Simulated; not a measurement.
Run report: Al$_{31}$CP$_{32}$, geometry relaxation (part 1 of 2)

- system: Al$_{31}$CP$_{32}$ (defect cell, 64 atoms in the cell)
- method: DFT, PBEsol, PAW, plane waves

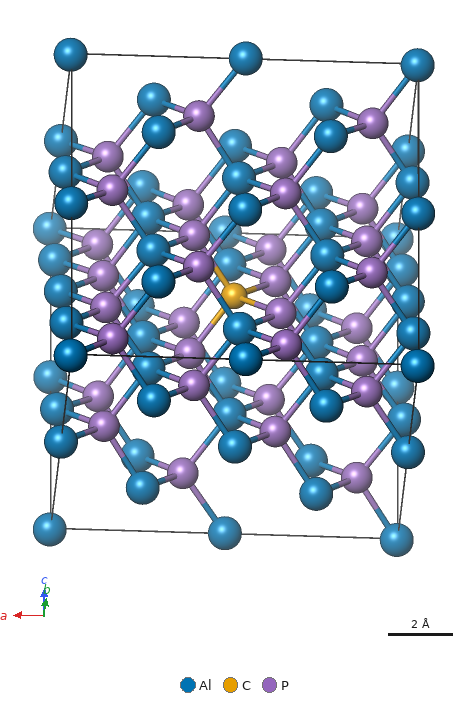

**Figure 1.** The input geometry (ball-and-stick view of the cell of the calculation, seen at an oblique angle).

### Input
```yaml
crystal:
  lattice:
    - [10.940000, 0.000000, 0.000000]
    - [0.000000, 10.940000, 0.000000]
    - [0.000000, 0.000000, 10.940000]
  atoms:
    - { symbol: Al, position: [0.002635, 0.001065, 0.995340] }
    - { symbol: Al, position: [0.000771, 0.998523, 0.503346] }
    - { symbol: Al, position: [0.000280, 0.499595, 0.998819] }
    - { symbol: Al, position: [0.000633, 0.497587, 0.500731] }
    - { symbol: Al, position: [0.497842, 0.999767, 0.001268] }
    - { symbol: Al, position: [0.499529, 0.999793, 0.498431] }
    - { symbol: Al, position: [0.499044, 0.501822, 0.998609] }
    - { symbol: Al, position: [0.249479, 0.246674, 0.998046] }
    - { symbol: Al, position: [0.249340, 0.251475, 0.498326] }
    - { symbol: Al, position: [0.250323, 0.750130, 0.999591] }
    - { symbol: Al, position: [0.247857, 0.748802, 0.500277] }
    - { symbol: Al, position: [0.749727, 0.250966, 0.998297] }
    - { symbol: Al, position: [0.748380, 0.248435, 0.500998] }
    - { symbol: Al, position: [0.747693, 0.750267, 0.000057] }
    - { symbol: Al, position: [0.748908, 0.748634, 0.499669] }
    - { symbol: Al, position: [0.249877, 0.000237, 0.250795] }
    - { symbol: Al, position: [0.252678, 0.999174, 0.751731] }
    - { symbol: Al, position: [0.249338, 0.501650, 0.249077] }
    - { symbol: Al, position: [0.249743, 0.499532, 0.746528] }
    - { symbol: Al, position: [0.749714, 0.000530, 0.250074] }
    - { symbol: Al, position: [0.748688, 0.997394, 0.749120] }
    - { symbol: Al, position: [0.748575, 0.501122, 0.251373] }
    - { symbol: Al, position: [0.749818, 0.503386, 0.750218] }
    - { symbol: Al, position: [0.996886, 0.254665, 0.249296] }
    - { symbol: Al, position: [0.002271, 0.249413, 0.747744] }
    - { symbol: Al, position: [0.999511, 0.746002, 0.251688] }
    - { symbol: Al, position: [0.002230, 0.750578, 0.750027] }
    - { symbol: Al, position: [0.499641, 0.251020, 0.251932] }
    - { symbol: Al, position: [0.499934, 0.246880, 0.751603] }
    - { symbol: Al, position: [0.500022, 0.747976, 0.248207] }
    - { symbol: Al, position: [0.502314, 0.748254, 0.748719] }
    - { symbol: C, position: [0.501190, 0.499356, 0.501101], spin: 0.2 }
    - { symbol: P, position: [0.125155, 0.123943, 0.127213] }
    - { symbol: P, position: [0.124919, 0.123732, 0.624109] }
    - { symbol: P, position: [0.126484, 0.625332, 0.123107] }
    - { symbol: P, position: [0.125998, 0.623570, 0.623882] }
    - { symbol: P, position: [0.626610, 0.124187, 0.124238] }
    - { symbol: P, position: [0.623299, 0.127058, 0.623771] }
    - { symbol: P, position: [0.624379, 0.623168, 0.127629] }
    - { symbol: P, position: [0.623942, 0.622629, 0.627039], spin: 0.2 }
    - { symbol: P, position: [0.375034, 0.373984, 0.127186] }
    - { symbol: P, position: [0.374457, 0.374218, 0.626174], spin: 0.2 }
    - { symbol: P, position: [0.373544, 0.876126, 0.124661] }
    - { symbol: P, position: [0.375671, 0.876339, 0.628014] }
    - { symbol: P, position: [0.868964, 0.376609, 0.126541] }
    - { symbol: P, position: [0.870997, 0.375495, 0.626940] }
    - { symbol: P, position: [0.873437, 0.874060, 0.129659] }
    - { symbol: P, position: [0.874426, 0.872057, 0.624364] }
    - { symbol: P, position: [0.378401, 0.128361, 0.375246] }
    - { symbol: P, position: [0.373330, 0.124787, 0.875818] }
    - { symbol: P, position: [0.374673, 0.625012, 0.375331], spin: 0.2 }
    - { symbol: P, position: [0.371884, 0.624366, 0.876481] }
    - { symbol: P, position: [0.870432, 0.122658, 0.372360] }
    - { symbol: P, position: [0.872654, 0.124565, 0.875770] }
    - { symbol: P, position: [0.878290, 0.626724, 0.376113] }
    - { symbol: P, position: [0.872738, 0.626757, 0.877583] }
    - { symbol: P, position: [0.125085, 0.374023, 0.371158] }
    - { symbol: P, position: [0.123643, 0.375699, 0.875881] }
    - { symbol: P, position: [0.126573, 0.874018, 0.375192] }
    - { symbol: P, position: [0.124402, 0.872247, 0.872526] }
    - { symbol: P, position: [0.621751, 0.378670, 0.376237], spin: 0.2 }
    - { symbol: P, position: [0.625948, 0.372885, 0.872971] }
    - { symbol: P, position: [0.625803, 0.872482, 0.378188] }
    - { symbol: P, position: [0.625177, 0.873138, 0.878620] }
  symmetry: { detect: false }
kpoints:
  mp_grid: { grid: [1, 1, 1], shift: [0.25, 0.25, 0.25] }
hamiltonian:
  xc: pbesol
magnetization:
  spin_polarized: true
scf:
  occupations: { method: fermi_dirac, width: 0.01 }
relax:
  f_tol: 0.03
  max_steps: 80
  escape_saddle: false
  adjacent_minimum: "off"
output:
  forces: true
  eigenvalues: true
  populations: true
```

Hardware: 8 threads of Intel Xeon @ 2.90GHz, 18 GiB of memory available, shared host.

Launched with:
```bash
dft run in.yaml --threads 8 --pin off --max-ram 17100MiB --runs-dir r --events-out ev --progress --plain
```

### Log
```
Pseudopotentials: kind: paw
Functional definition: PBEsol
  exchange = pbesol_x
  correlation = pbesol_c
Crystal: 64 atoms, lattice volume = 1309.339 Å³
Basis set: ecut = 420 eV, 25677 PW (Γ), exchange–correlation on 150×150×150 points (8 copies of the dense FFT grid, shifted against one another)
Bands: 193, of which v1, the nominal top of the filled ones, is band 129 counted from 1 (128 counted from 0)
Symmetry: 1 space group operations
k-points: 1
Non-local potential: Al, projectors of the file, l = 0: 2, l = 1: 2, l = 2: 1
Non-local potential: C, projectors of the file, l = 0: 2, l = 1: 2, l = 2: 1
Non-local potential: P, projectors of the file, l = 0: 2, l = 1: 2, l = 2: 2
PAW form: soft (Blöchl's): semilocal exchange-correlation on the pseudo side does not see the compensation charge
PAW frozen core: Al, regenerated for the run's functional, and the local potential with it (the file was generated under x = pbe(κ = 0.804, μ = 0.2195149727645171), c = pbe(β = 0.06672455060314922))
PAW frozen core: C, regenerated for the run's functional, and the local potential with it (the file was generated under x = pbe(κ = 0.804, μ = 0.2195149727645171), c = pbe(β = 0.06672455060314922))
PAW frozen core: P, regenerated for the run's functional, and the local potential with it (the file was generated under x = pbe(κ = 0.804, μ = 0.2195149727645171), c = pbe(β = 0.06672455060314922))
PAW one-centre angular grid: Al, 110 points (default); XC on 64 Gauss nodes
PAW one-centre angular grid: C, 110 points (default); XC on 64 Gauss nodes
PAW one-centre angular grid: P, 110 points (default); XC on 64 Gauss nodes
Initial density: superposition of atomic densities (chi_scale 0.1, normalization cell, long waves kept (reshape's long-wave potential 0.18 eV rms))
Starting moments: Σ|m| = 1 μB on 5 of 64 sites
Initial wavefunctions: pseudopotential atomic-orbital guess
Functional: x = pbesol(κ = 0.804, μ = 0.12345679012345678), c = pbesol(β = 0.046)
SCF iter   1: F=—  HF=-40231.728834 eV  |F-HF|=—  |Δ(HF+E_count)|=         —  Δρ=2.40e-2 (↑2.37e-2 ↓2.40e-2)  dr2=4.49e1  dr2_m=1.01e-2  M=0.996 μB ∫|m|=1.025 μB  β_m=0.30  ethr=3.10e-3  ⟨swp⟩=9.0  Hψ=2152  notcnv=0  defer=71
preconditioner: auto → Resta (q_TF=auto, 2.080 Å⁻¹)  ε∞=4.6  [insulator: Δε(μ)=0.123 eV  Ē_g=8.678 eV  σ=0.010 eV  W_gap=1.00  n_scr=202 (ndim 8)  ℏωp=16.5 eV  f_vac=0.000  D(μ)=0.43/eV (n_scr^D=0)  ε∞_Penn≈4.6]
spin=Collinear: Resta preconditioning applied to the charge; magnetization (m = ρ↑ − ρ↓) channel mixes plain (no charge-response kernel on spin).
SCF iter   2: F=—  HF=-40224.112327 eV  |F-HF|=—  |Δ(HF+E_count)|=    7.62e0  Δρ=1.64e-2 (↑1.62e-2 ↓1.64e-2)  dr2=1.78e1  dr2_m=6.03e-3  M=0.998 μB ∫|m|=1.031 μB  β_m=0.30  ethr=3.10e-3  ⟨swp⟩=3.5  Hψ=660  notcnv=0  defer=116
SCF iter   3: F=—  HF=-40219.204188 eV  |F-HF|=—  |Δ(HF+E_count)|=    4.91e0  Δρ=6.32e-3 (↑6.17e-3 ↓6.32e-3)  dr2=2.02e0  dr2_m=3.85e-3  M=0.999 μB ∫|m|=1.038 μB  β_m=0.30  ethr=3.10e-3  ⟨swp⟩=3.5  Hψ=873  notcnv=0  defer=116
SCF iter   4: F=—  HF=-40218.894958 eV  |F-HF|=—  |Δ(HF+E_count)|=   3.09e-1  Δρ=2.57e-3 (↑2.49e-3 ↓2.57e-3)  dr2=3.12e-1  dr2_m=2.24e-3  M=0.999 μB ∫|m|=1.045 μB  β_m=0.30  ethr=7.87e-4  ⟨swp⟩=4.0  Hψ=723  notcnv=0  defer=116
SCF iter   5: F=—  HF=-40218.878121 eV  |F-HF|=—  |Δ(HF+E_count)|=   1.68e-2  Δρ=1.07e-3 (↑1.07e-3 ↓1.07e-3)  dr2=8.67e-2  dr2_m=1.36e-3  M=1.000 μB ∫|m|=1.049 μB  β_m=0.30  ethr=1.21e-4  ⟨swp⟩=4.0  Hψ=557  notcnv=0  defer=116
SCF iter   6: F=—  HF=-40218.879702 eV  |F-HF|=—  |Δ(HF+E_count)|=   1.58e-3  Δρ=5.08e-4 (↑5.08e-4 ↓4.35e-4)  dr2=8.56e-3  dr2_m=7.73e-4  M=1.000 μB ∫|m|=1.054 μB  β_m=0.30  ethr=3.37e-5  ⟨swp⟩=4.5  Hψ=580  notcnv=0  defer=116
SCF iter   7: F=—  HF=-40218.884835 eV  |F-HF|=—  |Δ(HF+E_count)|=   5.13e-3  Δρ=2.63e-4 (↑2.48e-4 ↓2.63e-4)  dr2=2.67e-3  dr2_m=4.71e-4  M=1.000 μB ∫|m|=1.059 μB  β_m=0.30  ethr=3.33e-6  ⟨swp⟩=4.0  Hψ=644  notcnv=0  defer=116
Mixer restart at iter 7: flushing history
spin-set hold released at iteration 7 (site moments contracting): the magnetisation degrees of freedom join the quasi-Newton model from the next iteration; the mixer history was flushed
SCF iter   8: F=—  HF=-40218.885197 eV  |F-HF|=—  |Δ(HF+E_count)|=   3.62e-4  Δρ=1.82e-4 (↑1.82e-4 ↓1.80e-4)  dr2=5.87e-4  dr2_m=2.76e-4  M=1.000 μB ∫|m|=1.063 μB  β_m=0.47  ethr=1.04e-6  ⟨swp⟩=2.5  Hψ=533  notcnv=0  defer=116
SCF iter   9: F=—  HF=-40218.885905 eV  |F-HF|=—  |Δ(HF+E_count)|=   7.08e-4  Δρ=9.59e-5 (↑9.15e-5 ↓9.59e-5)  dr2=1.70e-4  dr2_m=7.30e-5  M=1.000 μB ∫|m|=1.070 μB  β_m=0.55  ethr=2.28e-7  ⟨swp⟩=2.0  Hψ=528  notcnv=0  defer=116
SCF iter  10: F=—  HF=-40218.886157 eV  |F-HF|=—  |Δ(HF+E_count)|=   2.52e-4  Δρ=3.20e-5 (↑3.20e-5 ↓2.13e-5)  dr2=1.79e-5  dr2_m=6.56e-6  M=1.000 μB ∫|m|=1.076 μB  β_m=0.63  ethr=6.62e-8  ⟨swp⟩=2.5  Hψ=529  notcnv=0  defer=116
SCF iter  11: F=—  HF=-40218.886178 eV  |F-HF|=—  |Δ(HF+E_count)|=   2.08e-5  Δρ=1.22e-5 (↑9.75e-6 ↓1.22e-5)  dr2=1.31e-6  dr2_m=1.27e-6  M=1.000 μB ∫|m|=1.078 μB  β_m=0.81  ethr=6.97e-9  ⟨swp⟩=19.0  Hψ=2759  notcnv=0
SCF iter  12: F=—  HF=-40218.886180 eV  |F-HF|=—  |Δ(HF+E_count)|=   1.98e-6  Δρ=2.86e-6 (↑2.86e-6 ↓2.14e-6)  dr2=9.41e-8  dr2_m=7.01e-8  M=1.000 μB ∫|m|=1.078 μB  β_m=0.88  ethr=5.11e-10  ⟨swp⟩=4.5  Hψ=1146  notcnv=0
SCF iter  13: F=-40218.886180 eV  HF=-40218.886180 eV  |F-HF|=4.00e-10  |Δ(HF+E_count)|=   9.63e-8  Δρ=7.68e-7 (↑7.68e-7 ↓5.41e-7)  dr2=7.08e-9  dr2_m=4.62e-9  M=1.000 μB ∫|m|=1.078 μB  ethr=3.66e-11  ⟨swp⟩=3.0  Hψ=842  notcnv=0
SCF 1 converged in 13 iterations: F = -40218.886180 eV  dr2 = 7.08e-9
  greatest PAW one-centre occupation: 0.786 electrons in one spin orbital (limit 2), on the P atom at site 41 (counted from 0), in its partial waves of l = 0
relax step   1: F+E_penalty+E_count = -40218.88617989 eV  Δ(F+E_penalty+E_count) = +0.000e0 eV  max|allowed force component| = 1.482e0 eV/Å  Δτ_max = 0.0000 Å  (13 SCF iters, dr2 threshold 2.25e-5 eV, accepted)
Initial density: handed on by an earlier stage of this run
Starting moments: Σ|m| = 1 μB on 5 of 64 sites; this step starts from the density that it was given
Initial wavefunctions: those handed on with the density
iter 1 solved again at ethr=2.23e-4 eV; its pass at ethr=3.10e-3 eV (dr2=5.72e-1 eV) is discarded
SCF iter   1: F=—  HF=-40220.469540 eV  |F-HF|=—  |Δ(HF+E_count)|=         —  Δρ=3.17e-3 (↑3.01e-3 ↓3.17e-3)  dr2=6.26e-1  dr2_m=2.05e-3  M=1.000 μB ∫|m|=1.080 μB  β_m=0.30  ethr=2.23e-4  ⟨swp⟩=2.0  Hψ=1698  notcnv=0  defer=116
preconditioner: auto → Resta (q_TF=auto, 2.080 Å⁻¹)  ε∞=4.9  [insulator: Δε(μ)=0.188 eV  Ē_g=8.364 eV  σ=0.010 eV  W_gap=1.00  n_scr=202 (ndim 8)  ℏωp=16.5 eV  f_vac=0.000  D(μ)=0.02/eV (n_scr^D=0)  ε∞_Penn≈4.9]
spin=Collinear: Resta preconditioning applied to the charge; magnetization (m = ρ↑ − ρ↓) channel mixes plain (no charge-response kernel on spin).
SCF iter   2: F=—  HF=-40220.384004 eV  |F-HF|=—  |Δ(HF+E_count)|=   8.55e-2  Δρ=1.97e-3 (↑1.84e-3 ↓1.97e-3)  dr2=1.93e-1  dr2_m=1.21e-3  M=1.000 μB ∫|m|=1.079 μB  β_m=0.46  ethr=2.23e-4  ⟨swp⟩=3.0  Hψ=546  notcnv=0  defer=116
SCF iter   3: F=—  HF=-40220.345452 eV  |F-HF|=—  |Δ(HF+E_count)|=   3.86e-2  Δρ=8.12e-4 (↑7.79e-4 ↓8.12e-4)  dr2=3.24e-2  dr2_m=2.55e-4  M=1.000 μB ∫|m|=1.080 μB  β_m=0.57  ethr=7.50e-5  ⟨swp⟩=4.0  Hψ=543  notcnv=0  defer=116
SCF iter   4: F=—  HF=-40220.337961 eV  |F-HF|=—  |Δ(HF+E_count)|=   7.49e-3  Δρ=1.28e-4 (↑1.18e-4 ↓1.28e-4)  dr2=1.18e-3  dr2_m=1.39e-5  M=1.000 μB ∫|m|=1.081 μB  β_m=0.69  ethr=1.26e-5  ⟨swp⟩=3.0  Hψ=668  notcnv=0  defer=116
relax step   2: F+E_penalty+E_count = -40220.33786543 eV  Δ(F+E_penalty+E_count) = -1.452e0 eV  max|allowed force component| = 8.584e-1 eV/Å  Δτ_max = 0.1968 Å  (6 SCF iters, dr2 threshold 1.00e-4 eV, accepted)
preconditioner: auto → Resta (q_TF=auto, 2.080 Å⁻¹)  ε∞=4.9  [insulator: Δε(μ)=0.189 eV  Ē_g=8.373 eV  σ=0.010 eV  W_gap=1.00  n_scr=202 (ndim 8)  ℏωp=16.5 eV  f_vac=0.000  D(μ)=0.02/eV (n_scr^D=0)  ε∞_Penn≈4.9]
spin=Collinear: Resta preconditioning applied to the charge; magnetization (m = ρ↑ − ρ↓) channel mixes plain (no charge-response kernel on spin).
relax step   3: F+E_penalty+E_count = -40220.58576906 eV  Δ(F+E_penalty+E_count) = -2.479e-1 eV  max|allowed force component| = 6.572e-1 eV/Å  Δτ_max = 0.1092 Å  (6 SCF iters, dr2 threshold 4.61e-5 eV, accepted)
preconditioner: auto → Resta (q_TF=auto, 2.080 Å⁻¹)  ε∞=4.8  [insulator: Δε(μ)=0.176 eV  Ē_g=8.385 eV  σ=0.010 eV  W_gap=1.00  n_scr=202 (ndim 8)  ℏωp=16.5 eV  f_vac=0.000  D(μ)=0.03/eV (n_scr^D=0)  ε∞_Penn≈4.8]
spin=Collinear: Resta preconditioning applied to the charge; magnetization (m = ρ↑ − ρ↓) channel mixes plain (no charge-response kernel on spin).
SCF iter   5: F=—  HF=-40220.739752 eV  |F-HF|=—  |Δ(HF+E_count)|=   1.01e-4  Δρ=3.45e-5 (↑3.45e-5 ↓3.30e-5)  dr2=6.37e-5  dr2_m=7.71e-7  M=1.000 μB ∫|m|=1.097 μB  β_m=0.83  ethr=3.49e-7  ⟨swp⟩=2.5  Hψ=522  notcnv=0  defer=116
SCF iter   6: F=-40220.739764 eV  HF=-40220.739767 eV  |F-HF|=3.01e-6  |Δ(HF+E_count)|=   1.55e-5  Δρ=1.09e-5 (↑1.08e-5 ↓1.09e-5)  dr2=8.69e-6  dr2_m=3.85e-8  M=1.000 μB ∫|m|=1.097 μB  ethr=2.48e-8  ⟨swp⟩=18.0  Hψ=2588  notcnv=0
SCF 4 converged in 6 iterations: F = -40220.739764 eV  dr2 = 8.69e-6
  greatest PAW one-centre occupation: 0.780 electrons in one spin orbital (limit 2), on the P atom at site 49 (counted from 0), in its partial waves of l = 0
relax step   4: F+E_penalty+E_count = -40220.73976434 eV  Δ(F+E_penalty+E_count) = -1.540e-1 eV  max|allowed force component| = 6.200e-1 eV/Å  Δτ_max = 0.1949 Å  (6 SCF iters, dr2 threshold 1.00e-4 eV, accepted)
SCF iter   1: F=—  HF=-40220.872646 eV  |F-HF|=—  |Δ(HF+E_count)|=         —  Δρ=1.51e-3 (↑1.36e-3 ↓1.51e-3)  dr2=1.48e-1  dr2_m=2.93e-4  M=1.000 μB ∫|m|=1.094 μB  β_m=0.30  ethr=5.22e-4  ⟨swp⟩=5.0  Hψ=758  notcnv=0  defer=116
preconditioner: auto → Resta (q_TF=auto, 2.080 Å⁻¹)  ε∞=4.9  [insulator: Δε(μ)=0.180 eV  Ē_g=8.377 eV  σ=0.010 eV  W_gap=1.00  n_scr=202 (ndim 8)  ℏωp=16.5 eV  f_vac=0.000  D(μ)=0.02/eV (n_scr^D=0)  ε∞_Penn≈4.9]
spin=Collinear: Resta preconditioning applied to the charge; magnetization (m = ρ↑ − ρ↓) channel mixes plain (no charge-response kernel on spin).
SCF iter   2: F=—  HF=-40220.848326 eV  |F-HF|=—  |Δ(HF+E_count)|=   2.43e-2  Δρ=8.82e-4 (↑7.90e-4 ↓8.82e-4)  dr2=3.85e-2  dr2_m=1.93e-4  M=1.000 μB ∫|m|=1.094 μB  β_m=0.45  ethr=5.76e-5  ⟨swp⟩=3.0  Hψ=722  notcnv=0  defer=116
SCF iter   3: F=—  HF=-40220.840684 eV  |F-HF|=—  |Δ(HF+E_count)|=   7.64e-3  Δρ=3.04e-4 (↑2.99e-4 ↓3.04e-4)  dr2=5.18e-3  dr2_m=4.46e-5  M=1.000 μB ∫|m|=1.094 μB  β_m=0.69  ethr=1.50e-5  ⟨swp⟩=3.5  Hψ=551  notcnv=0  defer=116
SCF iter   4: F=—  HF=-40220.839627 eV  |F-HF|=—  |Δ(HF+E_count)|=   1.06e-3  Δρ=6.82e-5 (↑5.98e-5 ↓6.82e-5)  dr2=3.56e-4  dr2_m=7.45e-7  M=1.000 μB ∫|m|=1.093 μB  β_m=0.74  ethr=2.02e-6  ⟨swp⟩=3.5  Hψ=542  notcnv=0  defer=116
SCF iter   5: F=-40220.839561 eV  HF=-40220.839571 eV  |F-HF|=9.70e-6  |Δ(HF+E_count)|=   5.65e-5  Δρ=1.67e-5 (↑1.67e-5 ↓1.50e-5)  dr2=2.00e-5  dr2_m=7.57e-8  M=1.000 μB ∫|m|=1.093 μB  ethr=3.89e-8  ⟨swp⟩=16.0  Hψ=2929  notcnv=0
SCF 5 converged in 5 iterations: F = -40220.839561 eV  dr2 = 2.00e-5
  greatest PAW one-centre occupation: 0.780 electrons in one spin orbital (limit 2), on the P atom at site 58 (counted from 0), in its partial waves of l = 0
relax step   5: F+E_penalty+E_count = -40220.83956114 eV  Δ(F+E_penalty+E_count) = -9.980e-2 eV  max|allowed force component| = 1.175e-1 eV/Å  Δτ_max = 0.0917 Å  (5 SCF iters, dr2 threshold 1.00e-4 eV, accepted)
SCF iter   1: F=—  HF=-40220.846350 eV  |F-HF|=—  |Δ(HF+E_count)|=         —  Δρ=2.65e-4 (↑2.54e-4 ↓2.65e-4)  dr2=3.73e-3  dr2_m=2.30e-5  M=1.000 μB ∫|m|=1.093 μB  β_m=0.30  ethr=4.01e-5  ⟨swp⟩=4.0  Hψ=748  notcnv=0  defer=116
preconditioner: auto → Resta (q_TF=auto, 2.080 Å⁻¹)  ε∞=4.9  [insulator: Δε(μ)=0.183 eV  Ē_g=8.374 eV  σ=0.010 eV  W_gap=1.00  n_scr=202 (ndim 8)  ℏωp=16.5 eV  f_vac=0.000  D(μ)=0.02/eV (n_scr^D=0)  ε∞_Penn≈4.9]
spin=Collinear: Resta preconditioning applied to the charge; magnetization (m = ρ↑ − ρ↓) channel mixes plain (no charge-response kernel on spin).
SCF iter   2: F=—  HF=-40220.845811 eV  |F-HF|=—  |Δ(HF+E_count)|=   5.39e-4  Δρ=1.86e-4 (↑1.80e-4 ↓1.86e-4)  dr2=1.66e-3  dr2_m=1.26e-5  M=1.000 μB ∫|m|=1.093 μB  β_m=0.61  ethr=1.45e-6  ⟨swp⟩=2.0  Hψ=605  notcnv=0  defer=116
SCF iter   3: F=—  HF=-40220.845532 eV  |F-HF|=—  |Δ(HF+E_count)|=   2.79e-4  Δρ=3.07e-5 (↑3.05e-5 ↓3.07e-5)  dr2=5.94e-5  dr2_m=6.15e-7  M=1.000 μB ∫|m|=1.093 μB  β_m=0.67  ethr=6.46e-7  ⟨swp⟩=2.0  Hψ=527  notcnv=0  defer=116
SCF iter   4: F=—  HF=-40220.844800 eV  |F-HF|=—  |Δ(HF+E_count)|=   7.32e-4  Δρ=1.04e-5 (↑1.04e-5 ↓9.92e-6)  dr2=7.65e-6  dr2_m=9.67e-8  M=1.000 μB ∫|m|=1.093 μB  β_m=0.70  ethr=2.31e-8  ⟨swp⟩=2.5  Hψ=529  notcnv=0  defer=116
SCF iter   5: F=—  HF=-40220.844800 eV  |F-HF|=—  |Δ(HF+E_count)|=   1.80e-7  Δρ=3.44e-6 (↑3.25e-6 ↓3.44e-6)  dr2=1.04e-6  dr2_m=6.52e-9  M=1.000 μB ∫|m|=1.093 μB  β_m=0.79  ethr=2.98e-9  ⟨swp⟩=2.0  Hψ=528  notcnv=0  defer=116
SCF iter   6: F=—  HF=-40220.844800 eV  |F-HF|=—  |Δ(HF+E_count)|=   4.58e-8  Δρ=1.30e-6 (↑1.30e-6 ↓1.24e-6)  dr2=1.47e-7  dr2_m=3.60e-10  M=1.000 μB ∫|m|=1.093 μB  β_m=0.87  ethr=4.03e-10  ⟨swp⟩=2.0  Hψ=528  notcnv=0  defer=116
SCF iter   7: F=-40220.844800 eV  HF=-40220.844800 eV  |F-HF|=2.20e-9  |Δ(HF+E_count)|=   4.96e-9  Δρ=2.55e-7 (↑2.53e-7 ↓2.55e-7)  dr2=7.50e-9  dr2_m=8.50e-12  M=1.000 μB ∫|m|=1.093 μB  ethr=3.89e-11  ⟨swp⟩=13.0  Hψ=2194  notcnv=0
SCF 6 converged in 7 iterations: F = -40220.844800 eV  dr2 = 7.50e-9
  greatest PAW one-centre occupation: 0.780 electrons in one spin orbital (limit 2), on the P atom at site 52 (counted from 0), in its partial waves of l = 0
relax step   6: F+E_penalty+E_count = -40220.84479958 eV  Δ(F+E_penalty+E_count) = -5.238e-3 eV  max|allowed force component| = 2.598e-2 eV/Å  Δτ_max = 0.0212 Å  (7 SCF iters, accepted)
```

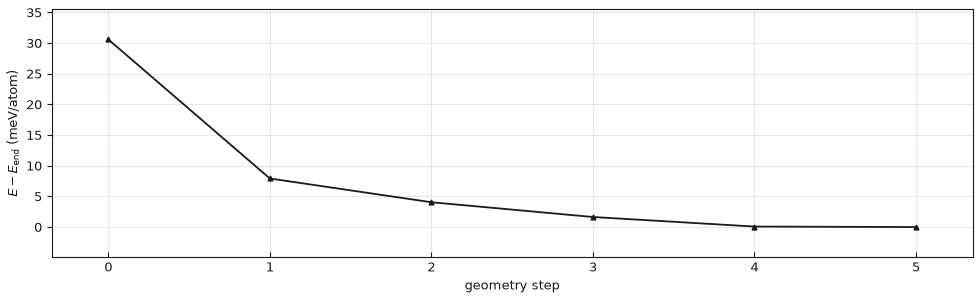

**Figure 2.** Progress of the relaxation, step by step (the first geometry is step 0 here and step 1 in the log).
